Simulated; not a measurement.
Run report: C2H6Si, geometry relaxation

C2H6Si, SMILES C=C[SiH3], computed with wB97X-V/def2-SVP, RKS.

The geometry comes from this level: PBE0-D4/def2-TZVP. Figures and captions count atoms from 1; the log counts them from 0 in places.

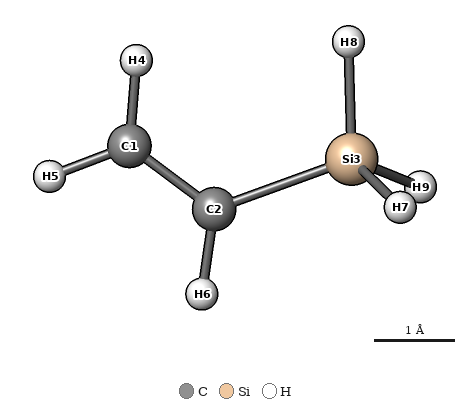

Fig. 1: The starting structure (ball-and-stick view, seen at a tilt; atoms are numbered from 1 in the order of the input). Bond lengths as drawn: C–C 1.33 Å, C–H 1.09 Å, C–Si 1.86 Å and H–Si 1.49 Å.

Input
```yaml
crystal:
  periodic: [false, false, false]
  atoms:
    - symbol: C
      position_ang: [-0.713700, 0.870200, -1.048300]
    - symbol: C
      position_ang: [-0.071300, 0.712500, 0.105600]
    - symbol: Si
      position_ang: [0.560600, -0.932000, 0.700100]
    - symbol: H
      position_ang: [-0.905700, 0.033000, -1.713900]
    - symbol: H
      position_ang: [-1.076700, 1.838600, -1.381500]
    - symbol: H
      position_ang: [0.089400, 1.592000, 0.727600]
    - symbol: H
      position_ang: [2.035800, -0.893900, 0.893800]
    - symbol: H
      position_ang: [0.223400, -1.972400, -0.307300]
    - symbol: H
      position_ang: [-0.053200, -1.294300, 2.006700]
basis:
  gaussian:
    orbitals: def2-SVP
relax: {}
hamiltonian:
  xc: {name: wB97X-V}
```

Launch command:
```bash
dft run in.yaml --threads 1 --pin off --max-ram 3480MiB --events-out events.jsonl --progress --plain --runs-dir runs
```

Log
```
The last accepted step is kept in runs//last_step.txt (removed where the run ends without a failure and the disk answers)
Functional definition: wB97X-V
  name "wB97X-V"
  parameter omega = 0.3/bohr
  parameter cx = 0.167
  parameter cx1 = 0.603
  parameter cx2 = 1.194
  parameter css0 = 0.556
  parameter css1 = -0.257
  parameter cos0 = 1.219
  parameter cos1 = -1.850
  parameter b = 6.0
  parameter c = 0.01
  exchange = spin_sum(e_x_unif_sr(omega)*poly(b97_u_x, 1 - cx, cx1, cx2)) + cx*exact_x_sr(omega) + exact_x_lr(omega)
  correlation = spin_sum(e_c_pw_same_spin*poly(b97_u_same, css0, css1))
      + integral(e_c_pw_opposite_spin*poly(b97_u_opposite, cos0, cos1)) + vv10(b, c)
835 factors; integrals over basis functions are off by at most 3.1e-4 eV
305 factors; integrals over basis functions are off by at most 4.2e-7 eV
mean field evaluation 1: about -10040.8233 eV, gradient 2.5e1 eV
mean field evaluation 2: about -10041.8702 eV, gradient 1.6e1 eV
mean field evaluation 4: about -10042.5567 eV, gradient 3.9e-1 eV
mean field evaluation 8: about -10042.5632 eV, gradient 3.9e-3 eV
mean field -10042.56317493 eV, -369.0573895849 hartree, gradient 7.5e-6 eV, S^2 0.000000; 0 other end points of the search recorded, 0 dependent functions left out
the calculation of the forces begins
reference -10042.56317331 eV, -369.0573895252 hartree; 16, 16 occupied and 60, 60 virtual orbitals, 835 factors
relax step   1: F+E_penalty+E_count = -10042.56317493 eV  Δ(F+E_penalty+E_count) = +0.000e0 eV  max|allowed force component| = 3.583e-1 eV/Å  Δτ_max = 0.0000 Å  (24 SCF iters, accepted)
these checks for a lower state are left out or cut short: starts, cluster_reference, orbital_swaps, neighbouring_geometries, increment
835 factors; integrals over basis functions are off by at most 3.2e-4 eV
305 factors; integrals over basis functions are off by at most 4.2e-7 eV
mean field evaluation 16: about -10042.5694 eV, gradient 1.1e-3 eV
mean field -10042.57541695 eV, -369.0578394708 hartree, gradient 1.3e-5 eV, S^2 0.000000; 0 other end points of the search recorded, 0 dependent functions left out
the calculation of the forces begins
reference -10042.57541532 eV, -369.0578394108 hartree; 16, 16 occupied and 60, 60 virtual orbitals, 835 factors
relax step   2: F+E_penalty+E_count = -10042.57541695 eV  Δ(F+E_penalty+E_count) = -1.224e-2 eV  max|allowed force component| = 1.043e-1 eV/Å  Δτ_max = 0.0165 Å  (25 SCF iters, accepted)
these checks for a lower state are left out or cut short: starts, cluster_reference, orbital_swaps, neighbouring_geometries, increment
835 factors; integrals over basis functions are off by at most 3.2e-4 eV
305 factors; integrals over basis functions are off by at most 4.2e-7 eV
mean field -10042.57632123 eV, -369.0578727024 hartree, gradient 1.6e-5 eV, S^2 0.000000; 0 other end points of the search recorded, 0 dependent functions left out
the calculation of the forces begins
reference -10042.57631960 eV, -369.0578726424 hartree; 16, 16 occupied and 60, 60 virtual orbitals, 835 factors
relax step   3: F+E_penalty+E_count = -10042.57632123 eV  Δ(F+E_penalty+E_count) = -9.043e-4 eV  max|allowed force component| = 1.302e-2 eV/Å  Δτ_max = 0.0053 Å  (23 SCF iters, accepted)
these checks for a lower state are left out or cut short: starts, cluster_reference, orbital_swaps, neighbouring_geometries, increment
835 factors; integrals over basis functions are off by at most 3.2e-4 eV
305 factors; integrals over basis functions are off by at most 4.2e-7 eV
mean field -10042.57633238 eV, -369.0578731122 hartree, gradient 1.2e-5 eV, S^2 0.000000; 0 other end points of the search recorded, 0 dependent functions left out
the calculation of the forces begins
reference -10042.57633075 eV, -369.0578730522 hartree; 16, 16 occupied and 60, 60 virtual orbitals, 835 factors
relax step   4: F+E_penalty+E_count = -10042.57633238 eV  Δ(F+E_penalty+E_count) = -1.115e-5 eV  max|allowed force component| = 4.157e-3 eV/Å  Δτ_max = 0.0011 Å  (20 SCF iters, accepted)
835 factors; integrals over basis functions are off by at most 3.2e-4 eV
305 factors; integrals over basis functions are off by at most 4.2e-7 eV
mean field evaluation 32: about -10040.8897 eV, gradient 2.5e1 eV
```

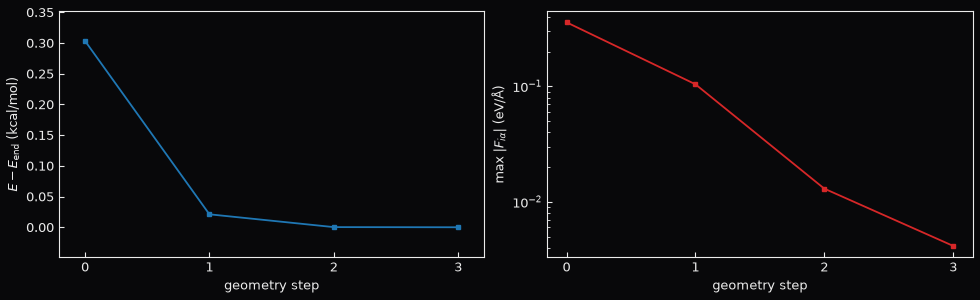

Fig. 2: Progress of the relaxation, step by step (the first geometry is step 0 here and step 1 in the log).

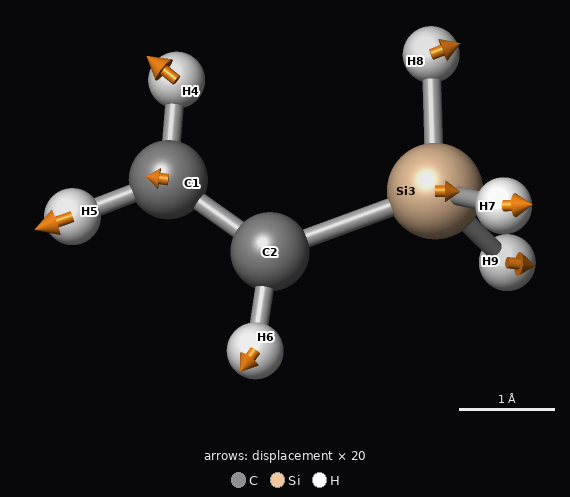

Fig. 3: The starting structure with the displacements as orange arrows, magnified 20 times (ball-and-stick view, seen at a tilt). The two geometries are laid on each other by the best rigid fit. The largest moves after the best rigid fit, 0.021 Å, are those of H4 and H5. By element the largest moves are H 0.021 Å, Si 0.013 Å, C 0.012 Å. Among the contacts that change: C2–Si3 1.859 → 1.875 Å, C1–H4 1.087 → 1.098 Å, C1–C2 1.330 → 1.339 Å, Si3–H7 1.488 → 1.494 Å. The energy falls by 0.30 kcal/mol in 3 geometry steps. The largest force component goes from 0.36 to 0.0042 eV/Å. (Atoms are counted from 1 in the order of the input.)

```
mean field -10042.57633238 eV, -369.0578731122 hartree, gradient 1.2e-5 eV, S^2 0.000000; 1 other end points of the search recorded, 0 dependent functions left out
the calculation of the forces begins
reference -10042.57633075 eV, -369.0578730522 hartree; 16, 16 occupied and 60, 60 virtual orbitals, 835 factors
Total energy: -10042.57633075 eV, -369.0578730522 hartree
Atom 0 at    -0.719386     0.876938    -1.056554 Å, force    -0.001421    -0.004157     0.001812 eV/Å
Atom 1 at    -0.072286     0.715544     0.104727 Å, force     0.001582     0.002125    -0.001454 eV/Å
Atom 2 at     0.566619    -0.940869     0.708177 Å, force    -0.000096    -0.001658    -0.000352 eV/Å
Atom 3 at    -0.916062     0.034045    -1.732034 Å, force    -0.000357     0.001770    -0.000691 eV/Å
Atom 4 at    -1.084333     1.857269    -1.388587 Å, force     0.001758     0.000309     0.000904 eV/Å
Atom 5 at     0.088915     1.605821     0.730252 Å, force    -0.000989    -0.000405    -0.000108 eV/Å
Atom 6 at     2.047776    -0.902699     0.900764 Å, force    -0.000977     0.000978     0.000407 eV/Å
Atom 7 at     0.229296    -1.987066    -0.302439 Å, force     0.000044    -0.000044    -0.000082 eV/Å
Atom 8 at    -0.051939    -1.305284     2.018495 Å, force     0.000457     0.001083    -0.000437 eV/Å
Dipole moment:    -0.058476     0.116192    -0.068110 e Å
```

Trajectory as extended XYZ (Å, eV, eV/Å), 4 frames, from step=1 to step=4
```
9
Properties=species:S:1:pos:R:3:forces:R:3 step=1 energy=-10042.56317
C    -0.7137    0.8702   -1.0483   -0.0896   0.0408  -0.1542
C    -0.0713    0.7125    0.1056    0.1265  -0.1175   0.1964
Si    0.5606   -0.9320    0.7001    0.0819  -0.1585   0.0972
H    -0.9057    0.0330   -1.7139   -0.0793  -0.3074  -0.2608
H    -1.0767    1.8386   -1.3815   -0.1317   0.3583  -0.1182
H     0.0894    1.5920    0.7276    0.0499   0.3189   0.2091
H     2.0358   -0.8939    0.8938    0.1154  -0.0075   0.0109
H     0.2234   -1.9724   -0.3073   -0.0245  -0.0884  -0.0782
H    -0.0532   -1.2943    2.0067   -0.0485  -0.0388   0.0977
9
Properties=species:S:1:pos:R:3:forces:R:3 step=2 energy=-10042.57542
C    -0.7182    0.8752   -1.0549    0.0072  -0.0017   0.0136
C    -0.0718    0.7148    0.1055   -0.0102   0.0168  -0.0142
Si    0.5647   -0.9363    0.7063    0.0389  -0.1043   0.0360
H    -0.9132    0.0332   -1.7275   -0.0188  -0.0710  -0.0609
H    -1.0830    1.8522   -1.3884   -0.0279   0.0853  -0.0217
H     0.0895    1.6018    0.7309    0.0076   0.0845   0.0451
H     2.0450   -0.9018    0.8987    0.0204   0.0071   0.0029
H     0.2275   -1.9818   -0.3032   -0.0070  -0.0178  -0.0198
H    -0.0519   -1.3038    2.0155   -0.0103   0.0011   0.0190
9
Properties=species:S:1:pos:R:3:forces:R:3 step=3 energy=-10042.57632
C    -0.7193    0.8767   -1.0562    0.0025  -0.0043   0.0016
C    -0.0720    0.7155    0.1051   -0.0083   0.0130  -0.0087
Si    0.5662   -0.9408    0.7075    0.0074  -0.0104   0.0094
H    -0.9155    0.0334   -1.7314   -0.0014   0.0036  -0.0009
H    -1.0841    1.8569   -1.3888    0.0009  -0.0002   0.0024
H     0.0889    1.6056    0.7309   -0.0001  -0.0017  -0.0021
H     2.0474   -0.9021    0.9006   -0.0025  -0.0017  -0.0016
H     0.2286   -1.9870   -0.3033    0.0013   0.0027   0.0032
H    -0.0518   -1.3045    2.0184    0.0002  -0.0010  -0.0033
9
Properties=species:S:1:pos:R:3:forces:R:3 step=4 energy=-10042.57633
C    -0.7194    0.8769   -1.0566   -0.0014  -0.0042   0.0018
C    -0.0723    0.7155    0.1047    0.0016   0.0021  -0.0015
Si    0.5666   -0.9409    0.7082   -0.0001  -0.0017  -0.0004
H    -0.9161    0.0340   -1.7320   -0.0004   0.0018  -0.0007
H    -1.0843    1.8573   -1.3886    0.0018   0.0003   0.0009
H     0.0889    1.6058    0.7303   -0.0010  -0.0004  -0.0001
H     2.0478   -0.9027    0.9008   -0.0010   0.0010   0.0004
H     0.2293   -1.9871   -0.3024    0.0000   0.0000  -0.0001
H    -0.0519   -1.3053    2.0185    0.0005   0.0011  -0.0004
```

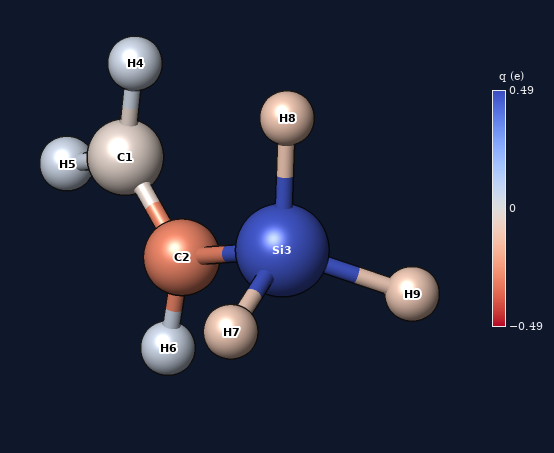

Fig. 4: Mulliken charges, as the colour of each atom (ball-and-stick view, seen at a tilt; atoms are numbered from 1 in the order of the input). By element: C −0.28 to −0.04, Si +0.46 and H −0.10 to +0.05 e.

Summary

```tsv
quantity	value
outcome	converged
total energy	−369.057873 hartree
basis functions	76
largest force	0.005 eV/Å
SCF solution under orbital rotations	stable
dipole moment	0.71 D
hardware	1 thread of Arm Neoverse V1, 112 GiB of memory available, shared host
wall time	40 s
peak memory	0.2 GiB
```
